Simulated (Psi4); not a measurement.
## Run report: PO, geometry relaxation (part 1 of 3)

System: PO (Phosphorus monoxide), multiplicity 2, SMILES O=[P].
Method: MN15-L/cc-pwCVTZ, UKS (Psi4 1.11).

The geometry comes from this level: GFN2-xTB.

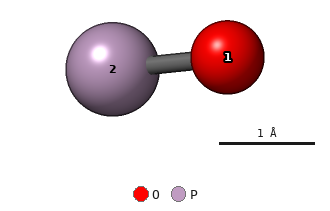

The input geometry (ball-and-stick view, seen at a tilt; atoms are numbered from 1 in the order of the input).

**Input file (calc.inp)**
```
memory 1.6 GB

molecule system {
  0 2
  O      0.00000000     0.00000000     0.00000000
  P      0.00000000     0.00000000     2.74972159
  units bohr
}

set reference uks
set geom_maxiter 60
set g_convergence qchem

energy_value, wavefunction = optimize("mn15-l/cc-pwCVTZ", return_wfn=True)
```

Command:
```bash
psi4 -i calc.inp -o calc.out -n 1
```

**What the program printed**
```
Psi4 1.11 release

gradient() will perform analytic gradient computation.

   => Loading Basis Set <=

    Name: CC-PWCVTZ
    Role: ORBITAL
    Keyword: BASIS

         ---------------------------------------------------------
                                   SCF
                              UKS Reference
                        1 Threads,   1525 MiB Core
         ---------------------------------------------------------

  ==> Geometry <==

    Molecular point group: c2v
    Full point group: C_inf_v

    Geometry (in Bohr), charge = 0, multiplicity = 2:

       Center              X                  Y                   Z               Mass
    ------------   -----------------  -----------------  -----------------  -----------------
         O            0.000000000000     0.000000000000    -1.813319604112    15.994914619570
         P            0.000000000000     0.000000000000     0.936401985888    30.973761998420

  Running in c2v symmetry.

  Rotational constants: A = ************  B =      0.75483  C =      0.75483 [cm^-1]
  Rotational constants: A = ************  B =  22629.23785  C =  22629.23785 [MHz]
  Nuclear repulsion =   43.640781829116015

  Charge       = 0
  Multiplicity = 2
  Electrons    = 23
  Nalpha       = 12
  Nbeta        = 11

  ==> Algorithm <==

  SCF Algorithm Type is DF.
  DIIS enabled.
  MOM disabled.
  Fractional occupation disabled.
  Guess Type is SAD.
  Energy threshold   = 1.00e-08
  Density threshold  = 1.00e-08
  Integral threshold = 1.00e-12

  ==> Primary Basis <==

  Basis Set: CC-PWCVTZ
    Blend: CC-PWCVTZ
    Number of shells: 34
    Number of basis functions: 102
    Number of Cartesian functions: 118
    Spherical Harmonics?: true
    Max angular momentum: 3

  ==> DFT Potential <==

   => LibXC <=

    Version 7.1.2

   => Composite Functional: MN15-L <=

    MN15-L Meta-GGA XC Functional

    Deriv               =              1
    GGA                 =           TRUE
    Meta                =           TRUE

    Exchange Hybrid     =          FALSE
    MP2 Hybrid          =          FALSE

   => Exchange Functionals <=

    1.0000   XC_MGGA_X_MN15_L

   => Correlation Functionals <=

    1.0000   XC_MGGA_C_MN15_L

   => LibXC Density Thresholds  <==

    XC_MGGA_C_MN15_L:  1.00E-15
    XC_MGGA_X_MN15_L:  1.00E-15

   => Molecular Quadrature <=

    Radial Scheme          =       TREUTLER
    Pruning Scheme         =           NONE
    Nuclear Scheme         =       TREUTLER

    Blocking Scheme        =         OCTREE
    BS radius alpha        =              1
    Pruning alpha          =              1
    Radial Points          =             75
    Spherical Points       =            302
    Total Points           =          42722
    Total Blocks           =            387
    Max Points             =            255
    Max Functions          =            102
    Weights Tolerance      =       1.00E-15

   => Loading Basis Set <=

    Name: (CC-PWCVTZ AUX)
    Role: JKFIT
    Keyword: DF_BASIS_SCF

  ==> Integral Setup <==

  DFHelper Memory: AOs need 0.018 GiB; user supplied 0.864 GiB.
  SCF_SUBTYPE=INCORE selected. In-core MEM_DF algorithm will be used.
  Using in-core AOs.

  ==> MemDFJK: Density-Fitted J/K Matrices <==

    J tasked:                   Yes
    K tasked:                    No
    wK tasked:                   No
    Memory [MiB]:               884
    Algorithm:                 Core
    Schwarz Cutoff:           1E-12
    Mask sparsity (%):       1.7493
    Fitting Condition:        1E-10

   => Auxiliary Basis Set <=

  Basis Set: (CC-PWCVTZ AUX)
    Blend: CC-PVTZ-JKFIT
    Number of shells: 62
    Number of basis functions: 200
    Number of Cartesian functions: 241
    Spherical Harmonics?: true
    Max angular momentum: 4

  Cached 100.0% of DFT collocation blocks in 0.254 [GiB].

  Minimum eigenvalue in the overlap matrix is 2.4932678029E-03.
  Reciprocal condition number of the overlap matrix is 6.0017038861E-04.
    Using symmetric orthogonalization.

  ==> Pre-Iterations <==

  SCF Guess: Superposition of Atomic Densities via on-the-fly atomic UHF (no occupation information).

   -------------------------
    Irrep   Nso     Nmo
   -------------------------
     A1        44      44
     A2        10      10
     B1        24      24
     B2        24      24
   -------------------------
    Total     102     102
   -------------------------

  ==> Iterations <==

                           Total Energy        Delta E     RMS |[F,P]|

   @DF-UKS iter SAD:  -416.08468274323582   -4.16085e+02   0.00000e+00
   @DF-UKS iter   1:  -416.29144385625648   -2.06761e-01   1.19912e-02 ADIIS/DIIS
   @DF-UKS iter   2:  -414.62168954393508    1.66975e+00   3.22599e-02 ADIIS/DIIS
   @DF-UKS iter   3:  -416.45950755106077   -1.83782e+00   2.66112e-03 ADIIS/DIIS
   @DF-UKS iter   4:  -416.46404477512061   -4.53722e-03   7.54302e-04 ADIIS/DIIS
   @DF-UKS iter   5:  -416.46482891497720   -7.84140e-04   1.50088e-04 ADIIS/DIIS
   @DF-UKS iter   6:  -416.46486637583860   -3.74609e-05   3.71205e-05 DIIS
   @DF-UKS iter   7:  -416.46486814061177   -1.76477e-06   1.76061e-05 DIIS
   @DF-UKS iter   8:  -416.46486871751199   -5.76900e-07   3.19760e-06 DIIS
   @DF-UKS iter   9:  -416.46486876154512   -4.40331e-08   1.01574e-06 DIIS
   @DF-UKS iter  10:  -416.46486876824906   -6.70394e-09   5.13957e-07 DIIS
   @DF-UKS iter  11:  -416.46486876937712   -1.12806e-09   7.44418e-08 DIIS
   @DF-UKS iter  12:  -416.46486876940645   -2.93312e-11   2.06347e-08 DIIS
   @DF-UKS iter  13:  -416.46486876940793   -1.47793e-12   1.79596e-09 DIIS
  Energy and wave function converged.

  ==> Post-Iterations <==

   Electrons on quadrature grid:
      Nalpha   =   11.9999985535 ; deviation = -1.446e-06
      Nbeta    =   10.9999988841 ; deviation = -1.116e-06
      Ntotal   =   22.9999974376 ; deviation = -2.562e-06

   @Spin Contamination Metric:   6.169729468E-03
   @S^2 Expected:                7.500000000E-01
   @S^2 Observed:                7.561697295E-01
   @S   Expected:                5.000000000E-01
   @S   Observed:                5.000000000E-01

    Orbital Energies [Eh]
    ---------------------

    Alpha Occupied:

       1A1   -76.872537     2A1   -19.094006     3A1    -6.618126
       1B1    -4.747033     1B2    -4.738939     4A1    -4.736412
       5A1    -1.053010     6A1    -0.532717     2B2    -0.385461
       2B1    -0.376101     7A1    -0.373276     3B2    -0.170934

    Alpha Virtual:

       3B1    -0.142103     8A1     0.019320     9A1     0.216489
       1A2     0.228462    10A1     0.233991     4B2     0.258504
       4B1     0.270019    11A1     0.300810     5B2     0.358408
       5B1     0.366768    12A1     0.522900     6B2     0.688179
       6B1     0.689634    13A1     0.760653    14A1     1.073499
       2A2     1.219469     7B2     1.228677    15A1     1.229934
       7B1     1.233129     3A2     1.235381    16A1     1.244309
      17A1     1.318825     8B2     1.348450     8B1     1.349274
       9B2     1.507591     9B1     1.514268    18A1     1.775466
       4A2     1.797954    19A1     1.802269    20A1     1.892796
      10B1     1.914339    10B2     1.918850    21A1     2.305866
      11B2     2.369156    11B1     2.376059    22A1     2.563396
      12B2     3.782470    12B1     3.811597    23A1     4.400969
       5A2     4.768074    24A1     4.771377    13B1     4.804799
      13B2     4.821079    25A1     4.895179    14B1     5.443971
      14B2     5.444091     6A2     5.541789    26A1     5.542289
      27A1     5.663052    15B1     5.782969    15B2     5.785307
      28A1     5.882616     7A2     6.577238    29A1     6.581972
      16B1     6.963963    16B2     6.964450    30A1     6.976761
      17B1     6.987606    17B2     6.988378     8A2     7.039196
      31A1     7.042582    18B1     7.246189    18B2     7.255194
      32A1     7.854051    19B1     8.622771    19B2     8.649873
      33A1     9.213631    34A1    10.362862    20B1    18.675993
      20B2    18.691267    35A1    19.633682     9A2    21.191879
      36A1    21.192012    21B1    21.291925    21B2    21.298483
      37A1    21.580404    38A1    22.707128    39A1    30.255632
      10A2    30.258044    22B2    30.447278    22B1    30.459125
      40A1    30.565073    23B2    35.331157    23B1    35.338359
      41A1    35.835062    42A1    57.926339    24B1    90.547786
      24B2    90.575982    43A1    91.298678    44A1   104.124040

    Beta Occupied:

       1A1   -76.867810     2A1   -19.086567     3A1    -6.616910
       1B1    -4.744687     4A1    -4.734249     1B2    -4.732354
       5A1    -1.038998     6A1    -0.500138     2B1    -0.367530
       2B2    -0.350562     7A1    -0.347878

    Beta Virtual:

       3B1    -0.123800     3B2    -0.096992     8A1     0.030962
       9A1     0.232625     4B1     0.275180    10A1     0.279250
       1A2     0.284166     4B2     0.306364    11A1     0.315947
       5B1     0.372696     5B2     0.410008    12A1     0.525217
       6B1     0.692203     6B2     0.704181    13A1     0.779063
      14A1     1.080764     7B1     1.220257    15A1     1.258111
       2A2     1.264171     7B2     1.271648    16A1     1.277638
       3A2     1.292031    17A1     1.339322     8B1     1.446280
       8B2     1.458772     9B1     1.513759     9B2     1.567502
      18A1     1.791080     4A2     1.837745    19A1     1.851924
      20A1     1.911037    10B1     1.913326    10B2     2.012082
      21A1     2.316364    11B1     2.371721    11B2     2.415462
      22A1     2.560880    12B1     3.816506    12B2     3.851856
      23A1     4.403602     5A2     4.784417    24A1     4.787459
      13B1     4.797051    13B2     4.833054    25A1     4.916228
      14B1     5.472616    14B2     5.472794    26A1     5.556292
       6A2     5.558734    27A1     5.671302    15B1     5.779098
      15B2     5.816782    28A1     5.890934    29A1     6.621874
       7A2     6.622117    16B1     6.954858    16B2     6.981917
      30A1     6.987223    17B1     6.991030    17B2     7.002192
      31A1     7.030731     8A2     7.032242    18B1     7.232488
      18B2     7.266882    32A1     7.852820    19B1     8.619310
      19B2     8.673601    33A1     9.199219    34A1    10.362593
      20B1    18.674923    20B2    18.710500    35A1    19.633556
       9A2    21.195358    36A1    21.196127    21B1    21.290638
      21B2    21.302266    37A1    21.582554    38A1    22.736204
      39A1    30.297300    10A2    30.297873    22B1    30.450160
      22B2    30.488277    40A1    30.574044    23B1    35.340231
      23B2    35.356383    41A1    35.834860    42A1    57.933392
      24B1    90.557805    24B2    90.578620    43A1    91.308473
      44A1   104.132415

    Final Occupation by Irrep:
             A1    A2    B1    B2
    DOCC [     7,    0,    2,    2 ]
    SOCC [     0,    0,    0,    1 ]
    NA   [     7,    0,    2,    3 ]
    NB   [     7,    0,    2,    2 ]

  @DF-UKS Final Energy:  -416.46486876940793

   => Energetics <=

    Nuclear Repulsion Energy =             43.6407818291160154
    One-Electron Energy =                -661.4250765925705764
    Two-Electron Energy =                 232.9803963568640199
    DFT Exchange-Correlation Energy =     -31.6609703628173982
    Empirical Dispersion Energy =           0.0000000000000000
    VV10 Nonlocal Energy =                  0.0000000000000000
    Total Energy =                       -416.4648687694079285

  UHF NO Occupations:
  HONO-2 :    2 B2 1.9994279
  HONO-1 :    7 A1 1.9978221
  HONO-0 :    3 B2 1.0000000
  LUNO+0 :    8 A1 0.0021779
  LUNO+1 :    4 B2 0.0005721
  LUNO+2 :    3 B1 0.0002388
  LUNO+3 :    9 A1 0.0000661

Computation Completed

Properties will be evaluated at   0.000000,   0.000000,   0.000000 [a0]

Properties computed using the SCF density matrix

 Multipole Moments:

 ------------------------------------------------------------------------------------
     Multipole            Electronic (a.u.)      Nuclear  (a.u.)        Total (a.u.)
 ------------------------------------------------------------------------------------

 L = 1.  Multiply by 2.5417464519 to convert [e a0] to [Debye]
 Dipole X            :          0.0000000            0.0000000            0.0000000
 Dipole Y            :          0.0000000            0.0000000            0.0000000
 Dipole Z            :          1.1700523           -0.4605270            0.7095253
 Magnitude           :                                                    0.7095253

 ------------------------------------------------------------------------------------

	total time  =          5 seconds =       0.08 minutes

         ------------------------------------------------------------
                                   SCF GRAD
         ------------------------------------------------------------

  ==> Geometry <==

    Molecular point group: c2v
    Full point group: C_inf_v

    Geometry (in Bohr), charge = 0, multiplicity = 2:

       Center              X                  Y                   Z               Mass
    ------------   -----------------  -----------------  -----------------  -----------------
         O            0.000000000000     0.000000000000    -1.813319604112    15.994914619570
         P            0.000000000000     0.000000000000     0.936401985888    30.973761998420

  Nuclear repulsion =   43.640781829116015

  ==> Basis Set <==

  Basis Set: CC-PWCVTZ
    Blend: CC-PWCVTZ
    Number of shells: 34
    Number of basis functions: 102
    Number of Cartesian functions: 118
    Spherical Harmonics?: true
    Max angular momentum: 3

  ==> DFJKGrad: Density-Fitted SCF Gradients <==

    Gradient:                    1
    J tasked:                  Yes
    K tasked:                   No
    wK tasked:                  No
    Integrals threads:           1
    Memory [MiB]:             1144
    Schwarz Cutoff:          1E-12
    Fitting Condition:       1E-10

   => Auxiliary Basis Set <=

  Basis Set: (CC-PWCVTZ AUX)
    Blend: CC-PVTZ-JKFIT
    Number of shells: 62
    Number of basis functions: 200
    Number of Cartesian functions: 241
    Spherical Harmonics?: true
    Max angular momentum: 4

   => Molecular Quadrature <=
```

Time and hardware: the Psi4 run behind this (2 atoms in its input) took 17 s of wall time on one thread of Intel Xeon Platinum 8488C (Sapphire Rapids). The host was shared, so the time is rough.
